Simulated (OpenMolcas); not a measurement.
# A workflow on C4H12Ge (SMILES CC(C)C[GeH3]), part 2 of 4

OpenMolcas 26.06. The steps go on from the part before.

## Step 4: An energy scan at CASPT2(2,2)/ANO-RCC-VDZ (DKH2, RICD fitting, ipea shift 0.25 Eh, pt2 variant SS) (run 3)

Input file step3.inp:

```
* C4H12Ge CASPT2
>>> EXPORT MOLCAS_PRINT=2
>>> COPY $CurrDir/step2.RasOrb $Project.RasOrb
>>> ForEach K in (1, 2, 3, 4, 5, 6, 7, 8, 9)
&gateway
coord = $CurrDir/point$K.xyz
basis = ANO-RCC-VDZ
group = NoSym
ricd
&seward
&rasscf
fileorb = $Project.RasOrb
spin = 1
nactel = 2 0 0
inactive = 33
ras2 = 2
orblisting = Nothing
orbappear = Compact
&caspt2
imaginary = 0.2
frozen = 13
>>> EndDo
```

Started as:

```console
$ export MOLCAS_MEM=1860
$ pymolcas step3.inp > step3.log
```

What it wrote:

```text
--- Start Module: gateway ---

                                              &GATEWAY

                       available to each process: 1.9 GB of memory, 1 thread

++    Symmetry information:
      ---------------------

                    Character Table for C1

                             E
                    a        1  x, y, xy, Rz, z, xz, Ry, yz, Rx, I
--

++    Basis set information:
      ----------------------

      Basis set label: C.ANO-RCC...3S2P.

      Electronic valence basis set:
      ------------------
      Associated Effective Charge   6.000000 au
      Associated Actual Charge      6.000000 au
      Nuclear Model: Point charge

      Shell  nPrim  nBasis  Cartesian Spherical Contaminant
         s      14       3        X
         p       9       2        X

      Basis set label: GE.ANO-RCC...5S4P1D.

      Electronic valence basis set:
      ------------------
      Associated Effective Charge  32.000000 au
      Associated Actual Charge     32.000000 au
      Nuclear Model: Point charge

      Shell  nPrim  nBasis  Cartesian Spherical Contaminant
         s      20       5        X
         p      17       4        X
         d      11       1                 X

      Basis set label: H.ANO-RCC...2S.

      Electronic valence basis set:
      ------------------
      Associated Effective Charge   1.000000 au
      Associated Actual Charge      1.000000 au
      Nuclear Model: Point charge

      Shell  nPrim  nBasis  Cartesian Spherical Contaminant
         s       8       2        X
--

++    Molecular structure info:
      -------------------------

                    ************************************************
                    **** Cartesian Coordinates / bohr, angstrom ****
                    ************************************************

     Center  Label                x              y              z                     x              y              z
        1      C1              -2.104947       0.205561       2.115195             -1.113890       0.108778       1.119313
        2      C2               0.551592      -0.057773       1.045345              0.291890      -0.030572       0.553173
        3      C3               1.845903      -2.395005       2.116045              0.976810      -1.267382       1.119763
[... 13 lines of this table left out ...]
       17      H17              0.348295       5.278965      -2.257008              0.184310       2.793508      -1.194357

                    *************************************************
                    **** InterNuclear Distances / bohr, angstrom ****
                    *************************************************

     Atom centers         bohr        angstrom
    6 H6        1 C1      1.859491        0.984000
    7 H7        1 C1      2.064907        1.092702
   11 H11       3 C3      2.065296        1.092908
[... 67 lines of this table left out ...]
    6 H6        5 GE5     5.620377        2.974175
--

            Nuclear Potential Energy            358.02230929 au

--- Stop Module: gateway /rc=_RC_ALL_IS_WELL_ ---
--- Module gateway spent 2 seconds ---

--- Start Module: seward ---

                                              &SEWARD

                       available to each process: 1.9 GB of memory, 1 thread

               SEWARD will generate:
                  Multipole Moment integrals up to order  2
                  Kinetic Energy integrals
                  Nuclear Attraction integrals (point charge)
                  One-Electron Hamiltonian integrals
                  Velocity integrals
                  Relativistic Douglas-Kroll-Hess integrals:
                    - Parametrization         : EXP
                    - DKH order of Hamiltonian: 2
                    - DKH order of Properties : 0
                         - multipole moment operators
                         - electric potential operators
                         - contact operators
                  Orbital angular momentum around ( -0.3598   1.4023  -1.6362 )
                  Velocity quadrupole around ( -0.3598   1.4023  -1.6362 )
                  Atomic mean-field integrals
                  RI decomposed two-electron repulsion integrals stored Cholesky style
                   - acCD auxiliary basis
                   - CD Threshold:   1.00E-04

                   Integrals are discarded if absolute value <: 1.00E-14
                   Integral cutoff threshold is set to       <: 1.00E-16

            Nuclear Potential Energy            358.02230929 au

      Basis set specifications :
      Symmetry species         a
      Basis functions           82

--- Stop Module: seward /rc=_RC_ALL_IS_WELL_ ---
--- Module seward spent 2 seconds ---

--- Start Module: rasscf ---

                                              &RASSCF

                       available to each process: 1.9 GB of memory, 1 thread

      Header of the ONEINT file:
      --------------------------

      OrdInt status: non-squared

      Cartesian coordinates in angstrom:
      -----------------------------------------------------
      No.  Label        X            Y            Z
      -----------------------------------------------------
       1   C1        -1.11389000   0.10877800   1.11931300
       2   C2         0.29189000  -0.03057200   0.55317300
       3   C3         0.97681000  -1.26738200   1.11976300
[... 13 lines of this table left out ...]
      17   H17        0.18431000   2.79350800  -1.19435700
      -----------------------------------------------------
      Nuclear repulsion energy =  358.02230929

++    Wave function specifications:
      -----------------------------

[... 75 lines left out ...]
      Convergence after  9 iterations
[... 12 lines left out ...]
      conf/sym  11     Coeff  Weight
[... 14 lines left out ...]
      RASSCF energy for state  1                  -2255.47708137
[... 47 lines left out ...]
      Dipole Moment (debye):
[... 123 lines left out ...]
      Imaginary shift                            0.20
[... 50 lines left out ...]
      Total energy:           -2255.8967763249
[... 244 lines left out ...]
                                         RASSCF iterations: Energy and convergence statistics
[... 22 lines left out ...]
      energy=   -2255.488085
[... 11 lines left out ...]
++    Final optimization conditions:
[... 17 lines left out ...]
      Von Neumann Entropy (Root   1) =  0.07564
[... 115 lines left out ...]
 ###    WARNING: User changed nr of frozen orbitals.                         ###
[... 88 lines left out ...]
      Reference energy:       -2255.4880854904
[... 178 lines left out ...]
      Nuclear repulsion energy =  357.25033785
[... 90 lines left out ...]
      printout of CI-coefficients larger than  0.05 for root  1
[... 9 lines left out ...]
      *                                                    Final results                                                     *
[... 19 lines left out ...]
::    RASSCF root number  1 Total energy:  -2255.48408899
[... 104 lines left out ...]
      Spin density orbitals for root   1 are written to the SPDORB.1 file
[... 98 lines left out ...]
  FINAL CASPT2 RESULT:
[... 25 lines left out ...]
::    CASPT2 Root  1     Total energy:  -2255.90392158
[... 242 lines left out ...]
      Note: transformation to natural orbitals
[... 8 lines left out ...]
      Natural orbitals and occupation numbers for root  1
[... 20 lines left out ...]
      Final state energy(ies):
[... 106 lines left out ...]
      Natural orbitals for root   1 are written to the RASORB.1 file
[... 72 lines left out ...]
 Compute H0 matrices for state    1
[... 33 lines left out ...]
      Reference weight:           0.85719
[... 252 lines left out ...]
      Convergence after 10 iterations
[... 12 lines left out ...]
      conf/sym  11     Coeff  Weight
[... 14 lines left out ...]
      RASSCF energy for state  1                  -2255.43128536
[... 47 lines left out ...]
      Dipole Moment (debye):
[... 123 lines left out ...]
      Imaginary shift                            0.20
[... 49 lines left out ...]
      Total energy:           -2255.8509208515
[... 244 lines left out ...]
                                         RASSCF iterations: Energy and convergence statistics
[... 22 lines left out ...]
      energy=   -2255.392536
[... 11 lines left out ...]
++    Final optimization conditions:
[... 17 lines left out ...]
      Von Neumann Entropy (Root   1) =  0.38604
[... 115 lines left out ...]
 ###    WARNING: User changed nr of frozen orbitals.                         ###
[... 87 lines left out ...]
      Reference energy:       -2255.3925360783
[... 178 lines left out ...]
      Nuclear repulsion energy =  355.08507568
[... 90 lines left out ...]
      printout of CI-coefficients larger than  0.05 for root  1
[... 9 lines left out ...]
      *                                                    Final results                                                     *
[... 19 lines left out ...]
::    RASSCF root number  1 Total energy:  -2255.35885502
[... 104 lines left out ...]
      Spin density orbitals for root   1 are written to the SPDORB.1 file
[... 96 lines left out ...]
  FINAL CASPT2 RESULT:
[... 25 lines left out ...]
::    CASPT2 Root  1     Total energy:  -2255.77741699
[... 242 lines left out ...]
      Note: transformation to natural orbitals
[... 8 lines left out ...]
      Natural orbitals and occupation numbers for root  1
[... 20 lines left out ...]
      Final state energy(ies):
[... 106 lines left out ...]
      Natural orbitals for root   1 are written to the RASORB.1 file
[... 72 lines left out ...]
 Compute H0 matrices for state    1
[... 32 lines left out ...]
      Reference weight:           0.85650
[... 252 lines left out ...]
      Convergence after  9 iterations
[... 12 lines left out ...]
      conf/sym  11     Coeff  Weight
[... 14 lines left out ...]
      RASSCF energy for state  1                  -2255.32757291
[... 47 lines left out ...]
      Dipole Moment (debye):
[... 35 lines left out ...]
      Natural Bond Order analysis for root number:  1

++    Natural Bond Order analysis
      ---------------------------
      Based on LoProp computed density
      -------------------------------------------------------------------------------------
      Atom A       Atom B       Bond Order
      -------------------------------------------------------------------------------------
      NBO located      0.999 non-bonded electrons on atom C1
      NBO located      1.000 non-bonded electrons on atom C2
      NBO located      0.999 non-bonded electrons on atom C3
      NBO located      1.000 non-bonded electrons on atom C4
      NBO located      0.917 non-bonded electrons on atom C4
      NBO located      1.007 non-bonded electrons on atom GE5
      NBO located      0.997 non-bonded electrons on atom GE5
      NBO located      1.002 non-bonded electrons on atom GE5
      NBO located      1.002 non-bonded electrons on atom GE5
      NBO located      1.002 non-bonded electrons on atom GE5
      NBO located      0.998 non-bonded electrons on atom GE5
      NBO located      0.998 non-bonded electrons on atom GE5
      NBO located      0.999 non-bonded electrons on atom GE5
      NBO located      1.000 non-bonded electrons on atom GE5
      NBO located      1.000 non-bonded electrons on atom GE5
      NBO located      1.000 non-bonded electrons on atom GE5
      NBO located      1.000 non-bonded electrons on atom GE5
      NBO located      1.000 non-bonded electrons on atom GE5
      NBO located      1.000 non-bonded electrons on atom GE5
      The remaining   19.302 electrons are to be considered as diffuse
--

--

      Average orbitals are written to the RASORB file
      Natural orbitals for root   1 are written to the RASORB.1 file
      Spin density orbitals for root   1 are written to the SPDORB.1 file

--- Stop Module: rasscf /rc=_RC_ALL_IS_WELL_ ---
--- Module rasscf spent 2 seconds ---

--- Start Module: caspt2 ---

                                              &CASPT2

                       available to each process: 1.9 GB of memory, 1 thread

 ###############################################################################
 ###    WARNING: User changed nr of frozen orbitals.                         ###
 ###############################################################################

++    Wave function specifications:
      -----------------------------

      Number of closed shell electrons          40
      Number of electrons in active shells       2
      Max number of holes in RAS1 space          0
      Max number of electrons in RAS3 space      0
      Number of inactive orbitals               20
      Number of active orbitals                  2
      Number of secondary orbitals              47
      Spin quantum number                      0.0
      State symmetry                             1
      Number of CSFs                             3
      Number of CASSCF root(s) available         1
      CASPT2 state passed to geometry opt.       1
      A file JOBMIX will be created
      This is a CASSCF or RASSCF reference function
--

++    Orbital specifications:
      -----------------------

      Symmetry species                           1
                                                 a
      Frozen orbitals                           13
      Inactive orbitals                         20
      Active orbitals                            2
      Secondary orbitals                        47
      Deleted orbitals                           0
      Number of basis functions                 82
--

++    CASPT2 specifications:
      ----------------------

      Type of calculation                        SS-CASPT2
      Fock operator                              state-specific
      IPEA shift                                 0.25
      Real shift                                 0.00
      Imaginary shift                            0.20
      The input orbitals will be transformed to quasi-canonical
--

--------------------------------------------------------------------------------
 Estimated memory requirements:
  POLY3 :                   250070
  RHS:                      742804
  SIGMA :                   723760
  PRPCTL:                        0
 Available workspace:    232486788

++ CASPT2 computation for group   1

********************************************************************************
 Multi-State initialization phase begins for group   1
--------------------------------------------------------------------------------
********************************************************************************
 Compute H0 matrices for state    1
--------------------------------------------------------------------------------
--------------------------------------------------------------------------------
 H0 matrices have been computed.

********************************************************************************
  CASPT2 EQUATION SOLUTION
--------------------------------------------------------------------------------

  Total nr of CASPT2 parameters:
   Before reduction:      581571
   After  reduction:      573462

 Variance of |WF0>:       1.1081010080

 The contributions to the second order correlation energy in atomic units.
-----------------------------------------------------------------------------------------------------------------------------
  IT.      VJTU        VJTI        ATVX        AIVX        VJAI        BVAT        BJAT        BJAI        TOTAL       RNORM
-----------------------------------------------------------------------------------------------------------------------------
   1    -0.000000   -0.000049   -0.000000   -0.003322   -0.006322   -0.000035   -0.019701   -0.382463   -0.411892    0.001045
   2    -0.000000   -0.000049   -0.000000   -0.003352   -0.006327   -0.000036   -0.019725   -0.382477   -0.411965    0.000136
   3    -0.000000   -0.000049   -0.000000   -0.003353   -0.006326   -0.000036   -0.019725   -0.382476   -0.411964    0.000021
   4    -0.000000   -0.000049   -0.000000   -0.003352   -0.006326   -0.000036   -0.019724   -0.382475   -0.411963    0.000002
-----------------------------------------------------------------------------------------------------------------------------

  FINAL CASPT2 RESULT:

      Reference energy:       -2255.3275729113
      E2 (Non-variational):      -0.4119629970
      Shift correction:          -0.0029560859
      E2 (Variational):          -0.4149190829
      Total energy:           -2255.7424919943
      Residual norm:              0.0000003404
      Reference weight:           0.85754

      Contributions to the CASPT2 correlation energy
      Active & Virtual Only:         -0.0000355890
      One Inactive Excited:          -0.0230767203
      Two Inactive Excited:          -0.3888506877

++ Denominators, etc.
--------------------------------------------------------------------------------------------------------------
 Report on small energy denominators, large coefficients, and large energy contributions.
CASE  SYMM ACTIVE-MIX  NON-ACTIVE INDICES          DENOMINATOR     RHS VALUE       COEFFICIENT     CONTRIBUTION
--

   (Skipping property calculation,
    use PROP keyword to activate)
--

  Total CASPT2 energies:
::    CASPT2 Root  1     Total energy:  -2255.74249199

  A NEW JOBIPH FILE NAMED 'JOBMIX' IS PREPARED.
********************************************************************************
--- Stop Module: caspt2 /rc=_RC_ALL_IS_WELL_ ---

>>> END FOREACH

.##################.
.# Happy landing! #.
.##################.

    Timing: Wall=79.42 User=69.68 System=8.82
```

Run time: 80 s. Hardware: 1 thread of Intel Xeon Platinum 8488C (Sapphire Rapids), shared host; peak memory 0.24 GiB.

The scan, from its lowest point:

| H6–C1 (Å) | energy (kJ/mol) |
| --- | --- |
| 0.984 | 29.2 |
| 1.093 | 0.0 |
| 1.202 | 10.4 |
| 1.366 | 61.3 |
| 1.585 | 149.6 |
| 1.858 | 252.2 |
| 2.186 | 342.6 |
| 2.623 | 407.4 |
| 3.279 | 434.3 |

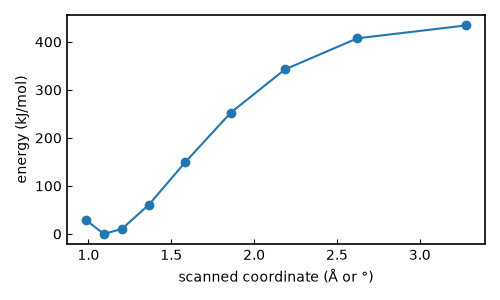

Energy along the scan.

(Part 2 of 4 ends here.)
